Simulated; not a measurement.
## Electronic structure of BFH$_{4}$Si$_{2}$ (SMILES F/[SiH]=[BH-]\[SiH2+]) in real space

The calculation's input:

```
crystal:
  periodic: [false, false, false]
  atoms:
    - {symbol: B, position_ang: [-1.619890, -0.982766, 0.069221]}
    - {symbol: F, position_ang: [0.924885, 0.706127, 0.434534]}
    - {symbol: Si, position_ang: [-0.585982, 0.554575, -0.152209]}
    - {symbol: Si, position_ang: [-0.711421, -2.299597, 1.033882]}
    - {symbol: H, position_ang: [-0.844854, 1.855710, -0.829331]}
    - {symbol: H, position_ang: [-2.731846, -1.051501, -0.381110]}
    - {symbol: H, position_ang: [0.671635, -2.133436, 1.559075]}
    - {symbol: H, position_ang: [-1.219251, -3.653161, 1.402759]}
basis:
  gaussian: {orbitals: def2-TZVPD}
hamiltonian: {xc: {name: PBE0}}
output: {forces: true, orbitals: {seedname: orbitals}}
```

Run with:

```sh
dft run input.yaml --threads 2 --pin off --max-ram 4350MiB --events-out events.jsonl --progress --plain --runs-dir runs
```

Geometry: B3LYP-D3(BJ)/def2-SVP.

Method: isolated molecule in a Gaussian basis; Kohn-Sham density functional theory, functional PBE0.

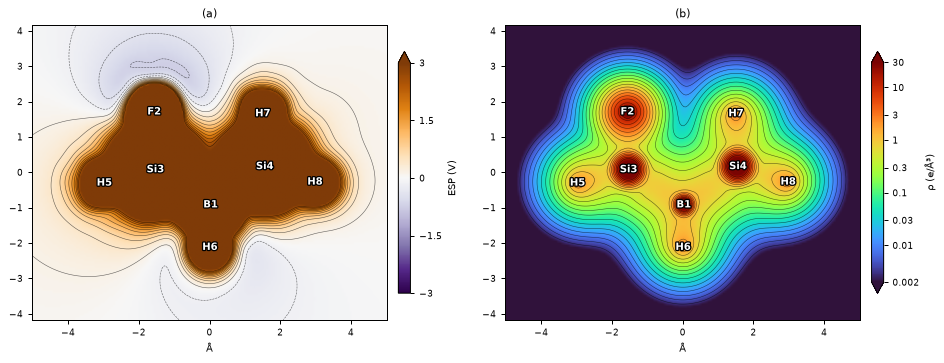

Figure 1. (a) electrostatic potential; (b) total electron density on the molecular plane.

Question: What do the fields say about this system?

Answer: The section cuts through B, F, Si and H sites.
Si–F (1.63 Å): the density is about 1.1 e/Å³ at the midpoint.
Si–B (1.87 Å): ρ is about 0.88 e/Å³ halfway.
B–H (1.20 Å): ρ at the midpoint is about 1.2 e/Å³.
Si–H (1.49 Å): ρ is about 0.81 e/Å³ halfway.
In this plane, outside the dense part of the molecule, the potential is most negative (−0.7 V) near F2.

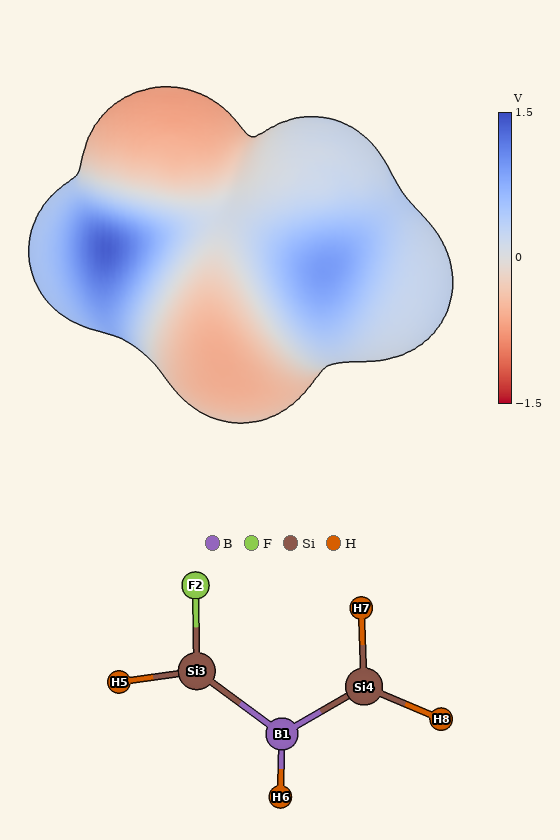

Figure 2. The electrostatic potential painted on the density surface at 0.001 e/bohr³, seen at a tilt; the colour scale runs from red (negative) to blue (positive). The bare structure is drawn below in the same view.

Question: Where is the surface potential most negative and most positive?

Answer: The most negative region (about −0.7 V) lies over F2, the most positive (about +1.3 V) over Si3.

Question: What dipole moment does the calculation give?

Answer: Its dipole moment is 0.23 D.

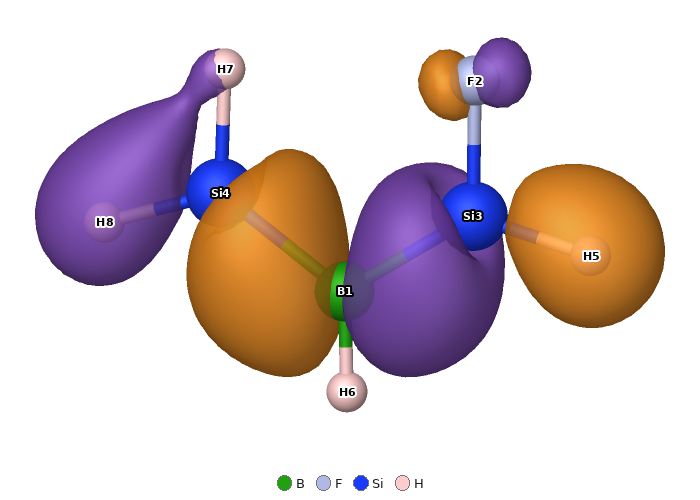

Figure 3. The HOMO−1 at ±0.1 Å⁻³ᐟ² (orange and purple are the two phases), seen at an oblique angle.

Question: What is the character of this orbital?

Answer: It lies mainly on B1 (about 30 %), Si4 (about 25 %), Si3 (about 20 %), H5 (about 10 %) and H8 (about 10 %); it is symmetric in the molecular plane (an in-plane orbital: σ, lone-pair or in-plane π type). Its energy is −8.43 eV.

The run behind this (8 atoms in its input) took 4.5 s of wall time on 2 threads of Arm Neoverse V2. The host was shared with other jobs. The program was a development build.
